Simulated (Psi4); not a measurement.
## Geometry relaxation of SiH$_{2}$ (part 1 of 3)

The run: geometry relaxation of SiH$_{2}$, SMILES [H][Si][H]. Method and program: wB97X-D/def2-SVP, RKS (Psi4 1.11).

The geometry comes from this level: GFN2-xTB.

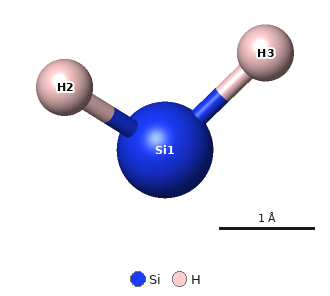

The starting structure (ball-and-stick view, seen at a tilt; atoms are numbered from 1 in the order of the input). Bond lengths as drawn: H–Si 1.49 Å.

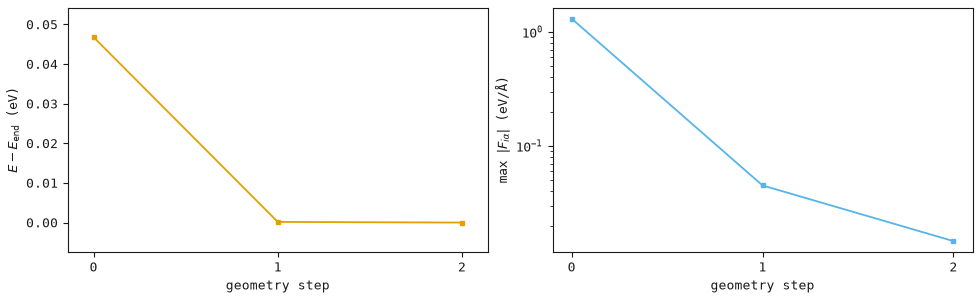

Progress of the relaxation, step by step (steps are counted from 0).

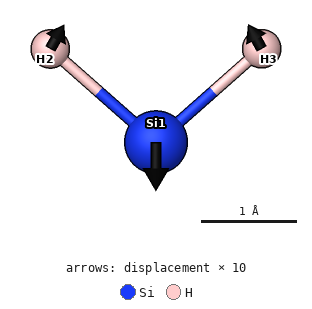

The starting structure with the displacements as black arrows, magnified 10 times (ball-and-stick view, seen on its broad side). The two geometries are laid on each other by the best rigid fit. After 2 geometry steps the energy has fallen by 0.047 eV. Largest force component: 1.3 eV/Å at the start, 0.015 eV/Å at the end. Si1 moves most after the best rigid fit: 0.052 Å. Largest moves by element: Si 0.052 Å, H 0.030 Å. Distances before and after: Si1–H2 1.486 → 1.528 Å. Among the angles that change: H2–Si1–H3 97.1° → 92.0°. (Atoms are counted from 1 in the order of the input.)

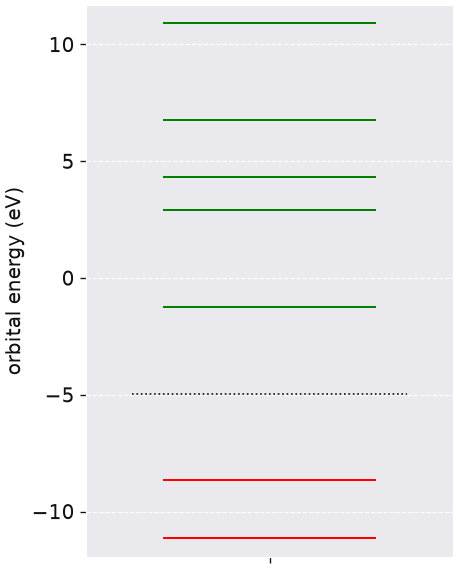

Orbital energies near the frontier; the dotted line parts filled from empty levels, and levels within 0.02 eV of each other stand side by side. Highest filled −8.66 eV, lowest empty −1.23 eV, 7.43 eV apart.

The input and output of the run follow.

### The input (h2si.py)
```python
import psi4

psi4.set_memory(1600000000)
psi4.set_num_threads(1)
psi4.core.set_output_file('h2si.out', False)

m = psi4.geometry("""
0 1
Si
H 1 1.485751
H 1 1.48522 2 97.06744
""")

psi4.set_options({
    'basis': 'def2-SVP',
    'reference': 'rks',
    'geom_maxiter': 60,
})

energy_value, wavefunction = psi4.optimize("wb97x-d", return_wfn=True)
print(f'wb97x-d energy: {energy_value:.10f} Eh')
print(m.to_string(dtype='xyz', units='Angstrom'))
```

Command:
```bash
python h2si.py
```

### What the program printed
```
gradient() will perform analytic gradient computation.

   => Loading Basis Set <=

    Name: DEF2-SVP
    Role: ORBITAL
    Keyword: BASIS

   => WB97X-D: Empirical Dispersion <=

    Chai and Head-Gordon Dispersion Correction

        s6 =       1.000000

         ---------------------------------------------------------
                                   SCF
                              RKS Reference
                        1 Threads,   1525 MiB Core
         ---------------------------------------------------------

  ==> Geometry <==

    Molecular point group: cs
    Full point group: Cs

    Geometry (in Angstrom), charge = 0, multiplicity = 1:

       Center              X                  Y                   Z               Mass
    ------------   -----------------  -----------------  -----------------  -----------------
         SI           0.049527886055     0.043784478064     0.000000000000    27.976926534650
         H            0.049527886055    -1.441966521936     0.000000000000     1.007825032230
         H           -1.424407438819     0.226522286106     0.000000000000     1.007825032230

  Running in cs symmetry.

  Rotational constants: A =      9.26632  B =      6.74963  C =      3.90512 [cm^-1]
  Rotational constants: A = 277797.40397  B = 202348.87326  C = 117072.63881 [MHz]
  Nuclear repulsion =   10.212186708768453

  Charge       = 0
  Multiplicity = 1
  Electrons    = 16
  Nalpha       = 8
  Nbeta        = 8

  ==> Algorithm <==

  SCF Algorithm Type is DF.
  DIIS enabled.
  MOM disabled.
  Fractional occupation disabled.
  Guess Type is SAD.
  Energy threshold   = 1.00e-08
  Density threshold  = 1.00e-08
  Integral threshold = 1.00e-12

  ==> Primary Basis <==

  Basis Set: DEF2-SVP
    Blend: DEF2-SVP
    Number of shells: 14
    Number of basis functions: 28
    Number of Cartesian functions: 29
    Spherical Harmonics?: true
    Max angular momentum: 2

  ==> DFT Potential <==

   => LibXC <=

    Version 7.1.2

   => Composite Functional: WB97X-D <=

    wB97X-D Hyb-GGA Exchange-Correlation Functional

    Deriv               =              1
    GGA                 =           TRUE
    Meta                =          FALSE

    Exchange Hybrid     =           TRUE
    MP2 Hybrid          =          FALSE

   => Exchange-Correlation Functionals <=

    1.0000   wB97X-D range-separated functional

   => Exact (HF) Exchange <=

    0.7780            HF,LR [omega = 0.2000]
    0.2220               HF

   => LibXC Density Thresholds  <==

    XC_HYB_GGA_XC_WB97X_D:  1.00E-14

   => Molecular Quadrature <=

    Radial Scheme          =       TREUTLER
    Pruning Scheme         =           NONE
    Nuclear Scheme         =       TREUTLER

    Blocking Scheme        =         OCTREE
    BS radius alpha        =              1
    Pruning alpha          =              1
    Radial Points          =             75
    Spherical Points       =            302
    Total Points           =          65255
    Total Blocks           =            547
    Max Points             =            256
    Max Functions          =             28
    Weights Tolerance      =       1.00E-15

   => Loading Basis Set <=

    Name: (DEF2-SVP AUX)
    Role: JKFIT
    Keyword: DF_BASIS_SCF

  ==> Integral Setup <==

  DFHelper Memory: AOs need 0.003 GiB; user supplied 1.067 GiB.
  SCF_SUBTYPE=INCORE selected. In-core MEM_DF algorithm will be used.
  Using in-core AOs.

  ==> MemDFJK: Density-Fitted J/K Matrices <==

    J tasked:                   Yes
    K tasked:                   Yes
    wK tasked:                  Yes
    Omega:                2.000E-01
    Memory [MiB]:              1092
    Algorithm:                 Core
    Schwarz Cutoff:           1E-12
    Mask sparsity (%):       0.0000
    Fitting Condition:        1E-10

   => Auxiliary Basis Set <=

  Basis Set: (DEF2-SVP AUX)
    Blend: DEF2-UNIVERSAL-JKFIT
    Number of shells: 50
    Number of basis functions: 164
    Number of Cartesian functions: 195
    Spherical Harmonics?: true
    Max angular momentum: 4

  Cached 100.0% of DFT collocation blocks in 0.051 [GiB].

  Minimum eigenvalue in the overlap matrix is 2.5707503889E-02.
  Reciprocal condition number of the overlap matrix is 7.1501627043E-03.
    Using symmetric orthogonalization.

  ==> Pre-Iterations <==

  SCF Guess: Superposition of Atomic Densities via on-the-fly atomic UHF (no occupation information).

   -------------------------
    Irrep   Nso     Nmo
   -------------------------
     A'        21      21
     A"         7       7
   -------------------------
    Total      28      28
   -------------------------

  ==> Iterations <==

                           Total Energy        Delta E     RMS |[F,P]|

   @DF-RKS iter SAD:  -290.03312794744210   -2.90033e+02   0.00000e+00
   @DF-RKS iter   1:  -290.50167995233295   -4.68552e-01   3.78363e-03 ADIIS/DIIS
   @DF-RKS iter   2:  -290.50655971034695   -4.87976e-03   9.66676e-04 ADIIS/DIIS
   @DF-RKS iter   3:  -290.50685596131467   -2.96251e-04   1.64192e-04 ADIIS/DIIS
   @DF-RKS iter   4:  -290.50688339579807   -2.74345e-05   3.52384e-05 DIIS
   @DF-RKS iter   5:  -290.50688463685856   -1.24106e-06   2.97555e-06 DIIS
   @DF-RKS iter   6:  -290.50688464533130   -8.47274e-09   5.49857e-07 DIIS
   @DF-RKS iter   7:  -290.50688464565548   -3.24178e-10   9.61237e-08 DIIS
   @DF-RKS iter   8:  -290.50688464566656   -1.10845e-11   1.60279e-08 DIIS
   @DF-RKS iter   9:  -290.50688464566690   -3.41061e-13   2.03279e-09 DIIS
  Energy and wave function converged.

  ==> Post-Iterations <==

   Electrons on quadrature grid:
      Ntotal   =   16.0000021514 ; deviation = 2.151e-06

    Orbital Energies [Eh]
    ---------------------

    Doubly Occupied:

       1Ap   -66.275616     2Ap    -5.410816     1App   -3.764604
       3Ap    -3.755211     4Ap    -3.752126     5Ap    -0.604476
       6Ap    -0.422966     7Ap    -0.310648

    Virtual:

       2App   -0.044006     8Ap     0.117936     9Ap     0.162415
      10Ap     0.242622    11Ap     0.392969    12Ap     0.431615
       3App    0.487550    13Ap     0.514811     4App    0.515885
       5App    0.527706    14Ap     0.600895    15Ap     0.638736
      16Ap     0.801582    17Ap     0.988470    18Ap     1.523678
       6App    1.607688     7App    1.665271    19Ap     1.782056
      20Ap     2.158031    21Ap     2.231864

    Final Occupation by Irrep:
             Ap   App
    DOCC [     7,    1 ]
    NA   [     7,    1 ]
    NB   [     7,    1 ]

  @DF-RKS Final Energy:  -290.50688464566690

   => Energetics <=

    Nuclear Repulsion Energy =             10.2121867087684528
    One-Electron Energy =                -422.1611414824503186
    Two-Electron Energy =                 137.0088941240110785
    DFT Exchange-Correlation Energy =     -15.5666508666531556
    Empirical Dispersion Energy =          -0.0001731293429303
    VV10 Nonlocal Energy =                  0.0000000000000000
    Total Energy =                       -290.5068846456669007

Computation Completed

Properties will be evaluated at   0.000000,   0.000000,   0.000000 [a0]

Properties computed using the SCF density matrix

 Multipole Moments:

 ------------------------------------------------------------------------------------
     Multipole            Electronic (a.u.)      Nuclear  (a.u.)        Total (a.u.)
 ------------------------------------------------------------------------------------

 L = 1.  Multiply by 2.5417464519 to convert [e a0] to [Debye]
 Dipole X            :          1.0868348           -1.2878278           -0.2009930
 Dipole Y            :          0.9613784           -1.1384873           -0.1771089
 Dipole Z            :          0.0000000            0.0000000            0.0000000
 Magnitude           :                                                    0.2678913

 ------------------------------------------------------------------------------------

	total time  =          1 seconds =       0.02 minutes

         ------------------------------------------------------------
                                   SCF GRAD
         ------------------------------------------------------------

  ==> Geometry <==

    Molecular point group: cs
    Full point group: Cs

    Geometry (in Angstrom), charge = 0, multiplicity = 1:

       Center              X                  Y                   Z               Mass
    ------------   -----------------  -----------------  -----------------  -----------------
         SI           0.049527886055     0.043784478064     0.000000000000    27.976926534650
         H            0.049527886055    -1.441966521936     0.000000000000     1.007825032230
         H           -1.424407438819     0.226522286106     0.000000000000     1.007825032230

  Nuclear repulsion =   10.212186708768455

  ==> Basis Set <==

  Basis Set: DEF2-SVP
    Blend: DEF2-SVP
    Number of shells: 14
    Number of basis functions: 28
    Number of Cartesian functions: 29
    Spherical Harmonics?: true
    Max angular momentum: 2

  ==> DFJKGrad: Density-Fitted SCF Gradients <==

    Gradient:                    1
    J tasked:                  Yes
    K tasked:                  Yes
    wK tasked:                 Yes
    Omega:               2.000E-01
    Integrals threads:           1
    Memory [MiB]:             1144
    Schwarz Cutoff:          1E-12
    Fitting Condition:       1E-10

   => Auxiliary Basis Set <=

  Basis Set: (DEF2-SVP AUX)
    Blend: DEF2-UNIVERSAL-JKFIT
    Number of shells: 50
    Number of basis functions: 164
    Number of Cartesian functions: 195
    Spherical Harmonics?: true
    Max angular momentum: 4

  ==> DFT Potential <==

   => LibXC <=

    Version 7.1.2

   => Composite Functional: WB97X-D <=

    wB97X-D Hyb-GGA Exchange-Correlation Functional

    Deriv               =              1
    GGA                 =           TRUE
    Meta                =          FALSE

    Exchange Hybrid     =           TRUE
    MP2 Hybrid          =          FALSE

   => Exchange-Correlation Functionals <=

    1.0000   wB97X-D range-separated functional

   => Exact (HF) Exchange <=

    0.7780            HF,LR [omega = 0.2000]
    0.2220               HF

   => LibXC Density Thresholds  <==

    XC_HYB_GGA_XC_WB97X_D:  1.00E-14

   => Molecular Quadrature <=

    Radial Scheme          =       TREUTLER
    Pruning Scheme         =           NONE
    Nuclear Scheme         =       TREUTLER

    Blocking Scheme        =         OCTREE
    BS radius alpha        =              1
    Pruning alpha          =              1
    Radial Points          =             75
    Spherical Points       =            302
    Total Points           =          65255
    Total Blocks           =            547
    Max Points             =            256
    Max Functions          =             28
    Weights Tolerance      =       1.00E-15

  -Total Gradient:
     Atom            X                  Y                   Z
    ------   -----------------  -----------------  -----------------
       1       -0.019153028415    -0.016728261401     0.000000000000
       2        0.005018589615     0.013472885078     0.000000000000
       3        0.014179204710     0.003300874916     0.000000000000

	total time  =          0 seconds =       0.00 minutes

    			-----------------------------------------

    			 OPTKING 3.0: for geometry optimizations

    			        with contributions from

    			-----------------------------------------

	                            ===> Fragment 1 <==

	 Z (Atomic Numbers)          Masses                          Geom
	      14.000000            27.976927          0.09359414  0.08274067  0.00000000
	       1.000000             1.007825          0.09359414 -2.72492181  0.00000000
	       1.000000             1.007825         -2.69173995  0.42806508  0.00000000

	 - Coordinate -           - BOHR/RAD -       - ANG/DEG -
	 R(1,2)           =         2.807662           1.485751
	 R(1,3)           =         2.806659           1.485220
	 B(2,1,3)         =         1.694146          97.067440
```

Cost: the Psi4 run behind this (3 atoms in its input) took 5.4 s (wall time) on one thread of Intel Xeon 6975P-C (Granite Rapids). The host was shared with other jobs.
